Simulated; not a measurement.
Molecular dynamics, with input and output: CH6ClGa (part 1 of 3)

CH6ClGa, computed with RKS B3LYP-D4/def2-SVP.

It belongs to a series of runs on one base structure; here: dynamics from the highest image of the converged band. Figures and captions count atoms from 1; the log counts them from 0 in places.

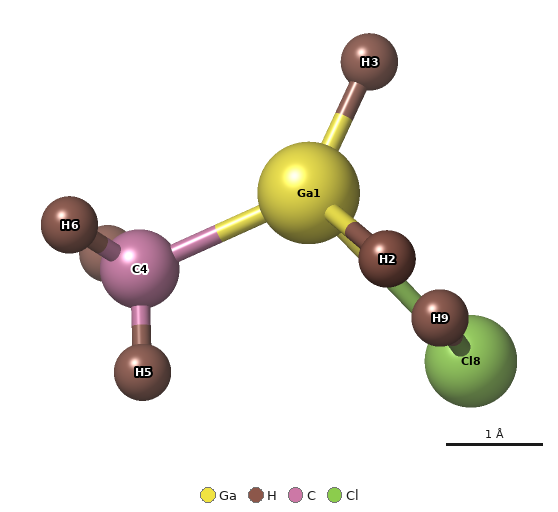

*The structure as given in the input (ball-and-stick view, seen on its broad side; atoms are numbered from 1 in the order of the input). Sticks mark near contacts.*

## Input file
```yaml
crystal:
  periodic: [false, false, false]
  atoms:
    - { symbol: Ga, position_ang: [0.012497, -0.054873, -0.023368] }
    - { symbol: H, position_ang: [-0.136878, -0.069801, 1.674201] }
    - { symbol: H, position_ang: [1.458282, 0.361372, -0.43285] }
    - { symbol: C, position_ang: [-1.728495, 0.006312, -0.930838] }
    - { symbol: H, position_ang: [-2.464225, -0.605843, -0.38973] }
    - { symbol: H, position_ang: [-2.095536, 1.044789, -0.972556] }
    - { symbol: H, position_ang: [-1.638223, -0.369373, -1.961374] }
    - { symbol: Cl, position_ang: [0.255432, -2.495483, 0.841666] }
    - { symbol: H, position_ang: [0.025048, -1.2103, 1.573149] }
basis:
  gaussian: { orbitals: def2-SVP }
hamiltonian:
  xc: b3lyp
  dispersion: d4
md:
  timestep: 0.5
  n_steps: 200
  ensemble: nve
  temperature: 100.0
  initial_velocities: maxwell_boltzmann
  seed: 9490
```

Launched with:
```bash
dft run input.yaml --threads 2 --pin off --max-ram 3072MiB --backend cpu --events-out ev --progress --plain --runs-dir out
```

## The program's output
```
Engine: dft, aarch64-unknown-linux-gnu
Functional definition: B3LYP
  parameter a0 = 0.2
  parameter ax = 0.72
  parameter ac = 0.81
  exchange = (1 - a0 - ax)*slater_x + ax*b88_x + a0*exact_x
  correlation = (1 - ac)*vwn_rpa_c + ac*lyp_c
1005 factors; integrals over basis functions are off by at most 3.5e-4 eV
mean field evaluation 1: about -66019.5722 eV, gradient 5.2e1 eV
mean field evaluation 2: about -66014.3727 eV, gradient 6.6e1 eV
mean field evaluation 4: about -66025.5168 eV, gradient 1.0e0 eV
mean field evaluation 8: about -66025.5235 eV, gradient 2.5e-2 eV
mean field -66025.52350239 eV, -2426.3932350058 hartree, gradient 1.1e-5 eV, S^2 0.000000; 0 other end points of the search recorded, 0 dependent functions left out
the calculation of the forces begins
reference -66025.52374782 eV, -2426.3932440248 hartree; 30, 30 occupied and 64, 64 virtual orbitals, 1005 factors
md step     0: t =     0.00 fs  T =   100.0 K  F+E_penalty+E_count = -66025.79574224 eV  E_kin = 0.090482 eV  conserved = -66025.70526024 eV  (25 SCF iters)
these checks for a lower state are left out or cut short: starts, cluster_reference, orbital_swaps, neighbouring_geometries, increment
1005 factors; integrals over basis functions are off by at most 3.6e-4 eV
mean field evaluation 16: about -66025.5173 eV, gradient 5.2e-1 eV
mean field -66025.52277670 eV, -2426.3932083368 hartree, gradient 1.9e-5 eV, S^2 0.000000; 0 other end points of the search recorded, 0 dependent functions left out
the calculation of the forces begins
reference -66025.52302201 eV, -2426.3932173521 hartree; 30, 30 occupied and 64, 64 virtual orbitals, 1005 factors
md step     1: t =     0.50 fs  T =    99.3 K  F+E_penalty+E_count = -66025.79510484 eV  E_kin = 0.089848 eV  conserved = -66025.70525669 eV  (23 SCF iters)
[... from here on the SCF iterations and repeated set-up lines of each step are left out, up to the last step ...]
md step     2: t =     1.00 fs  T =    97.2 K  F+E_penalty+E_count = -66025.79319867 eV  E_kin = 0.087952 eV  conserved = -66025.70524638 eV  (23 SCF iters)
md step     3: t =     1.50 fs  T =    93.9 K  F+E_penalty+E_count = -66025.79019326 eV  E_kin = 0.084962 eV  conserved = -66025.70523084 eV  (23 SCF iters)
md step     4: t =     2.00 fs  T =    89.7 K  F+E_penalty+E_count = -66025.78633797 eV  E_kin = 0.081125 eV  conserved = -66025.70521299 eV  (23 SCF iters)
md step     5: t =     2.50 fs  T =    84.8 K  F+E_penalty+E_count = -66025.78192019 eV  E_kin = 0.076725 eV  conserved = -66025.70519539 eV  (23 SCF iters)
md step     6: t =     3.00 fs  T =    79.6 K  F+E_penalty+E_count = -66025.77722533 eV  E_kin = 0.072046 eV  conserved = -66025.70517980 eV  (23 SCF iters)
md step     7: t =     3.50 fs  T =    74.4 K  F+E_penalty+E_count = -66025.77250633 eV  E_kin = 0.067339 eV  conserved = -66025.70516742 eV  (23 SCF iters)
md step     8: t =     4.00 fs  T =    69.4 K  F+E_penalty+E_count = -66025.76796598 eV  E_kin = 0.062808 eV  conserved = -66025.70515816 eV  (23 SCF iters)
md step     9: t =     4.50 fs  T =    64.8 K  F+E_penalty+E_count = -66025.76375576 eV  E_kin = 0.058604 eV  conserved = -66025.70515149 eV  (23 SCF iters)
md step    10: t =     5.00 fs  T =    60.6 K  F+E_penalty+E_count = -66025.75998548 eV  E_kin = 0.054839 eV  conserved = -66025.70514638 eV  (22 SCF iters)
md step    11: t =     5.50 fs  T =    57.0 K  F+E_penalty+E_count = -66025.75673957 eV  E_kin = 0.051598 eV  conserved = -66025.70514185 eV  (22 SCF iters)
md step    12: t =     6.00 fs  T =    54.1 K  F+E_penalty+E_count = -66025.75409183 eV  E_kin = 0.048954 eV  conserved = -66025.70513748 eV  (23 SCF iters)
md step    13: t =     6.50 fs  T =    51.9 K  F+E_penalty+E_count = -66025.75211197 eV  E_kin = 0.046978 eV  conserved = -66025.70513350 eV  (23 SCF iters)
md step    14: t =     7.00 fs  T =    50.5 K  F+E_penalty+E_count = -66025.75086149 eV  E_kin = 0.045730 eV  conserved = -66025.70513106 eV  (23 SCF iters)
md step    15: t =     7.50 fs  T =    50.0 K  F+E_penalty+E_count = -66025.75037858 eV  E_kin = 0.045248 eV  conserved = -66025.70513104 eV  (23 SCF iters)
md step    16: t =     8.00 fs  T =    50.3 K  F+E_penalty+E_count = -66025.75066117 eV  E_kin = 0.045527 eV  conserved = -66025.70513434 eV  (23 SCF iters)
md step    17: t =     8.50 fs  T =    51.4 K  F+E_penalty+E_count = -66025.75165413 eV  E_kin = 0.046513 eV  conserved = -66025.70514105 eV  (23 SCF iters)
md step    18: t =     9.00 fs  T =    53.2 K  F+E_penalty+E_count = -66025.75324953 eV  E_kin = 0.048099 eV  conserved = -66025.70515017 eV  (23 SCF iters)
md step    19: t =     9.50 fs  T =    55.4 K  F+E_penalty+E_count = -66025.75530311 eV  E_kin = 0.050144 eV  conserved = -66025.70515956 eV  (23 SCF iters)
md step    20: t =    10.00 fs  T =    58.0 K  F+E_penalty+E_count = -66025.75766491 eV  E_kin = 0.052498 eV  conserved = -66025.70516718 eV  (23 SCF iters)
md step    21: t =    10.50 fs  T =    60.8 K  F+E_penalty+E_count = -66025.76021358 eV  E_kin = 0.055042 eV  conserved = -66025.70517139 eV  (26 SCF iters)
md step    22: t =    11.00 fs  T =    63.8 K  F+E_penalty+E_count = -66025.76288495 eV  E_kin = 0.057714 eV  conserved = -66025.70517067 eV  (23 SCF iters)
md step    23: t =    11.50 fs  T =    66.9 K  F+E_penalty+E_count = -66025.76568881 eV  E_kin = 0.060524 eV  conserved = -66025.70516517 eV  (23 SCF iters)
md step    24: t =    12.00 fs  T =    70.2 K  F+E_penalty+E_count = -66025.76870685 eV  E_kin = 0.063550 eV  conserved = -66025.70515654 eV  (23 SCF iters)
md step    25: t =    12.50 fs  T =    74.0 K  F+E_penalty+E_count = -66025.77207382 eV  E_kin = 0.066928 eV  conserved = -66025.70514626 eV  (23 SCF iters)
md step    26: t =    13.00 fs  T =    78.3 K  F+E_penalty+E_count = -66025.77595138 eV  E_kin = 0.070815 eV  conserved = -66025.70513602 eV  (24 SCF iters)
md step    27: t =    13.50 fs  T =    83.3 K  F+E_penalty+E_count = -66025.78049962 eV  E_kin = 0.075372 eV  conserved = -66025.70512750 eV  (23 SCF iters)
md step    28: t =    14.00 fs  T =    89.2 K  F+E_penalty+E_count = -66025.78585294 eV  E_kin = 0.080731 eV  conserved = -66025.70512149 eV  (23 SCF iters)
md step    29: t =    14.50 fs  T =    96.1 K  F+E_penalty+E_count = -66025.79210671 eV  E_kin = 0.086989 eV  conserved = -66025.70511795 eV  (24 SCF iters)
md step    30: t =    15.00 fs  T =   104.1 K  F+E_penalty+E_count = -66025.79931523 eV  E_kin = 0.094198 eV  conserved = -66025.70511701 eV  (23 SCF iters)
md step    31: t =    15.50 fs  T =   113.1 K  F+E_penalty+E_count = -66025.80749615 eV  E_kin = 0.102378 eV  conserved = -66025.70511774 eV  (23 SCF iters)
md step    32: t =    16.00 fs  T =   123.3 K  F+E_penalty+E_count = -66025.81664164 eV  E_kin = 0.111521 eV  conserved = -66025.70512014 eV  (23 SCF iters)
md step    33: t =    16.50 fs  T =   134.4 K  F+E_penalty+E_count = -66025.82672372 eV  E_kin = 0.121599 eV  conserved = -66025.70512433 eV  (25 SCF iters)
md step    34: t =    17.00 fs  T =   146.5 K  F+E_penalty+E_count = -66025.83769185 eV  E_kin = 0.132560 eV  conserved = -66025.70513210 eV  (25 SCF iters)
md step    35: t =    17.50 fs  T =   159.5 K  F+E_penalty+E_count = -66025.84945217 eV  E_kin = 0.144306 eV  conserved = -66025.70514622 eV  (25 SCF iters)
md step    36: t =    18.00 fs  T =   173.1 K  F+E_penalty+E_count = -66025.86183261 eV  E_kin = 0.156663 eV  conserved = -66025.70516923 eV  (25 SCF iters)
md step    37: t =    18.50 fs  T =   187.2 K  F+E_penalty+E_count = -66025.87455380 eV  E_kin = 0.169353 eV  conserved = -66025.70520060 eV  (26 SCF iters)
md step    38: t =    19.00 fs  T =   201.2 K  F+E_penalty+E_count = -66025.88724751 eV  E_kin = 0.182014 eV  conserved = -66025.70523353 eV  (25 SCF iters)
md step    39: t =    19.50 fs  T =   214.7 K  F+E_penalty+E_count = -66025.89956118 eV  E_kin = 0.194306 eV  conserved = -66025.70525517 eV  (25 SCF iters)
md step    40: t =    20.00 fs  T =   227.8 K  F+E_penalty+E_count = -66025.91134574 eV  E_kin = 0.206095 eV  conserved = -66025.70525088 eV  (25 SCF iters)
md step    41: t =    20.50 fs  T =   240.5 K  F+E_penalty+E_count = -66025.92286378 eV  E_kin = 0.217653 eV  conserved = -66025.70521086 eV  (25 SCF iters, 3 dispersion substeps)
md step    42: t =    21.00 fs  T =   253.9 K  F+E_penalty+E_count = -66025.93490175 eV  E_kin = 0.229759 eV  conserved = -66025.70514265 eV  (25 SCF iters, 3 dispersion substeps)
md step    43: t =    21.50 fs  T =   269.2 K  F+E_penalty+E_count = -66025.94863601 eV  E_kin = 0.243562 eV  conserved = -66025.70507366 eV  (25 SCF iters, 3 dispersion substeps)
md step    44: t =    22.00 fs  T =   287.5 K  F+E_penalty+E_count = -66025.96519459 eV  E_kin = 0.260152 eV  conserved = -66025.70504307 eV  (25 SCF iters, 3 dispersion substeps)
md step    45: t =    22.50 fs  T =   309.4 K  F+E_penalty+E_count = -66025.98506377 eV  E_kin = 0.279985 eV  conserved = -66025.70507918 eV  (26 SCF iters, 3 dispersion substeps)
md step    46: t =    23.00 fs  T =   334.3 K  F+E_penalty+E_count = -66026.00768605 eV  E_kin = 0.302510 eV  conserved = -66025.70517568 eV  (25 SCF iters, 3 dispersion substeps)
md step    47: t =    23.50 fs  T =   360.6 K  F+E_penalty+E_count = -66026.03156754 eV  E_kin = 0.326275 eV  conserved = -66025.70529296 eV  (25 SCF iters, 3 dispersion substeps)
md step    48: t =    24.00 fs  T =   386.3 K  F+E_penalty+E_count = -66026.05488380 eV  E_kin = 0.349503 eV  conserved = -66025.70538126 eV  (25 SCF iters, 3 dispersion substeps)
md step    49: t =    24.50 fs  T =   409.8 K  F+E_penalty+E_count = -66026.07624405 eV  E_kin = 0.370836 eV  conserved = -66025.70540815 eV  (25 SCF iters, 3 dispersion substeps)
md step    50: t =    25.00 fs  T =   430.8 K  F+E_penalty+E_count = -66026.09520634 eV  E_kin = 0.389836 eV  conserved = -66025.70537000 eV  (25 SCF iters, 3 dispersion substeps)
md step    51: t =    25.50 fs  T =   449.9 K  F+E_penalty+E_count = -66026.11234578 eV  E_kin = 0.407058 eV  conserved = -66025.70528817 eV  (25 SCF iters, 3 dispersion substeps)
md step    52: t =    26.00 fs  T =   468.3 K  F+E_penalty+E_count = -66026.12892586 eV  E_kin = 0.423730 eV  conserved = -66025.70519616 eV  (25 SCF iters, 3 dispersion substeps)
md step    53: t =    26.50 fs  T =   487.7 K  F+E_penalty+E_count = -66026.14636578 eV  E_kin = 0.441238 eV  conserved = -66025.70512762 eV  (26 SCF iters, 3 dispersion substeps)
md step    54: t =    27.00 fs  T =   509.1 K  F+E_penalty+E_count = -66026.16570960 eV  E_kin = 0.460600 eV  conserved = -66025.70510978 eV  (26 SCF iters, 3 dispersion substeps)
md step    55: t =    27.50 fs  T =   532.8 K  F+E_penalty+E_count = -66026.18722822 eV  E_kin = 0.482070 eV  conserved = -66025.70515818 eV  (25 SCF iters, 3 dispersion substeps)
md step    56: t =    28.00 fs  T =   558.1 K  F+E_penalty+E_count = -66026.21020687 eV  E_kin = 0.504935 eV  conserved = -66025.70527178 eV  (25 SCF iters, 3 dispersion substeps)
md step    57: t =    28.50 fs  T =   583.1 K  F+E_penalty+E_count = -66026.23298600 eV  E_kin = 0.527565 eV  conserved = -66025.70542065 eV  (25 SCF iters, 3 dispersion substeps)
md step    58: t =    29.00 fs  T =   605.5 K  F+E_penalty+E_count = -66026.25343791 eV  E_kin = 0.547898 eV  conserved = -66025.70553988 eV  (25 SCF iters, 3 dispersion substeps)
md step    59: t =    29.50 fs  T =   623.8 K  F+E_penalty+E_count = -66026.26997295 eV  E_kin = 0.564425 eV  conserved = -66025.70554839 eV  (25 SCF iters, 3 dispersion substeps)
md step    60: t =    30.00 fs  T =   638.1 K  F+E_penalty+E_count = -66026.28273818 eV  E_kin = 0.577333 eV  conserved = -66025.70540566 eV  (25 SCF iters, 3 dispersion substeps)
md step    61: t =    30.50 fs  T =   650.9 K  F+E_penalty+E_count = -66026.29412867 eV  E_kin = 0.588953 eV  conserved = -66025.70517527 eV  (25 SCF iters, 3 dispersion substeps)
md step    62: t =    31.00 fs  T =   666.1 K  F+E_penalty+E_count = -66026.30772666 eV  E_kin = 0.602708 eV  conserved = -66025.70501841 eV  (25 SCF iters, 3 dispersion substeps)
md step    63: t =    31.50 fs  T =   686.1 K  F+E_penalty+E_count = -66026.32589420 eV  E_kin = 0.620827 eV  conserved = -66025.70506731 eV  (25 SCF iters, 3 dispersion substeps)
md step    64: t =    32.00 fs  T =   710.2 K  F+E_penalty+E_count = -66026.34785961 eV  E_kin = 0.642565 eV  conserved = -66025.70529468 eV  (26 SCF iters, 3 dispersion substeps)
md step    65: t =    32.50 fs  T =   734.5 K  F+E_penalty+E_count = -66026.37014548 eV  E_kin = 0.664611 eV  conserved = -66025.70553496 eV  (26 SCF iters, 3 dispersion substeps)
md step    66: t =    33.00 fs  T =   755.3 K  F+E_penalty+E_count = -66026.38903620 eV  E_kin = 0.683405 eV  conserved = -66025.70563133 eV  (27 SCF iters, 3 dispersion substeps)
md step    67: t =    33.50 fs  T =   770.8 K  F+E_penalty+E_count = -66026.40295170 eV  E_kin = 0.697403 eV  conserved = -66025.70554835 eV  (27 SCF iters, 3 dispersion substeps)
md step    68: t =    34.00 fs  T =   782.2 K  F+E_penalty+E_count = -66026.41306212 eV  E_kin = 0.707706 eV  conserved = -66025.70535656 eV  (26 SCF iters, 3 dispersion substeps)
md step    69: t =    34.50 fs  T =   792.5 K  F+E_penalty+E_count = -66026.42222717 eV  E_kin = 0.717067 eV  conserved = -66025.70516063 eV  (25 SCF iters, 3 dispersion substeps)
md step    70: t =    35.00 fs  T =   804.9 K  F+E_penalty+E_count = -66026.43336471 eV  E_kin = 0.728325 eV  conserved = -66025.70503987 eV  (26 SCF iters, 3 dispersion substeps)
md step    71: t =    35.50 fs  T =   821.4 K  F+E_penalty+E_count = -66026.44824817 eV  E_kin = 0.743214 eV  conserved = -66025.70503453 eV  (25 SCF iters, 3 dispersion substeps)
md step    72: t =    36.00 fs  T =   841.9 K  F+E_penalty+E_count = -66026.46695502 eV  E_kin = 0.761804 eV  conserved = -66025.70515063 eV  (26 SCF iters, 3 dispersion substeps)
md step    73: t =    36.50 fs  T =   864.7 K  F+E_penalty+E_count = -66026.48776285 eV  E_kin = 0.782409 eV  conserved = -66025.70535387 eV  (25 SCF iters, 3 dispersion substeps)
md step    74: t =    37.00 fs  T =   886.4 K  F+E_penalty+E_count = -66026.50762818 eV  E_kin = 0.802076 eV  conserved = -66025.70555231 eV  (26 SCF iters, 3 dispersion substeps)
md step    75: t =    37.50 fs  T =   904.0 K  F+E_penalty+E_count = -66026.52360659 eV  E_kin = 0.817990 eV  conserved = -66025.70561663 eV  (26 SCF iters, 3 dispersion substeps)
md step    76: t =    38.00 fs  T =   916.6 K  F+E_penalty+E_count = -66026.53485278 eV  E_kin = 0.829389 eV  conserved = -66025.70546334 eV  (26 SCF iters, 3 dispersion substeps)
md step    77: t =    38.50 fs  T =   926.9 K  F+E_penalty+E_count = -66026.54382566 eV  E_kin = 0.838667 eV  conserved = -66025.70515849 eV  (25 SCF iters, 3 dispersion substeps)
md step    78: t =    39.00 fs  T =   939.7 K  F+E_penalty+E_count = -66026.55518086 eV  E_kin = 0.850258 eV  conserved = -66025.70492271 eV  (26 SCF iters, 3 dispersion substeps)
md step    79: t =    39.50 fs  T =   958.7 K  F+E_penalty+E_count = -66026.57244491 eV  E_kin = 0.867489 eV  conserved = -66025.70495609 eV  (26 SCF iters, 3 dispersion substeps)
md step    80: t =    40.00 fs  T =   983.5 K  F+E_penalty+E_count = -66026.59510505 eV  E_kin = 0.889873 eV  conserved = -66025.70523175 eV  (26 SCF iters, 3 dispersion substeps)
md step    81: t =    40.50 fs  T =  1009.6 K  F+E_penalty+E_count = -66026.61900302 eV  E_kin = 0.913478 eV  conserved = -66025.70552485 eV  (27 SCF iters, 3 dispersion substeps)
md step    82: t =    41.00 fs  T =  1032.3 K  F+E_penalty+E_count = -66026.63964395 eV  E_kin = 0.934012 eV  conserved = -66025.70563237 eV  (27 SCF iters, 3 dispersion substeps)
md step    83: t =    41.50 fs  T =  1049.7 K  F+E_penalty+E_count = -66026.65526924 eV  E_kin = 0.949747 eV  conserved = -66025.70552245 eV  (28 SCF iters, 3 dispersion substeps)
md step    84: t =    42.00 fs  T =  1063.4 K  F+E_penalty+E_count = -66026.66744743 eV  E_kin = 0.962148 eV  conserved = -66025.70529945 eV  (26 SCF iters, 3 dispersion substeps)
md step    85: t =    42.50 fs  T =  1076.9 K  F+E_penalty+E_count = -66026.67953524 eV  E_kin = 0.974439 eV  conserved = -66025.70509637 eV  (27 SCF iters, 3 dispersion substeps)
md step    86: t =    43.00 fs  T =  1093.7 K  F+E_penalty+E_count = -66026.69461404 eV  E_kin = 0.989609 eV  conserved = -66025.70500470 eV  (26 SCF iters, 3 dispersion substeps)
md step    87: t =    43.50 fs  T =  1115.2 K  F+E_penalty+E_count = -66026.71408048 eV  E_kin = 1.009020 eV  conserved = -66025.70506005 eV  (25 SCF iters, 3 dispersion substeps)
md step    88: t =    44.00 fs  T =  1140.4 K  F+E_penalty+E_count = -66026.73711104 eV  E_kin = 1.031863 eV  conserved = -66025.70524808 eV  (26 SCF iters, 3 dispersion substeps)
md step    89: t =    44.50 fs  T =  1166.4 K  F+E_penalty+E_count = -66026.76086319 eV  E_kin = 1.055368 eV  conserved = -66025.70549555 eV  (27 SCF iters, 3 dispersion substeps)
```

A run of the B3LYP-D4/def2-SVP dynamics calculation behind this (9 atoms in its input) took 8.3 min of wall time on 2 threads of Intel Xeon Platinum 8259CL (Skylake/Cascade Lake), with a peak memory of 0.22 GiB. The host was shared with other jobs. The program was a development build.
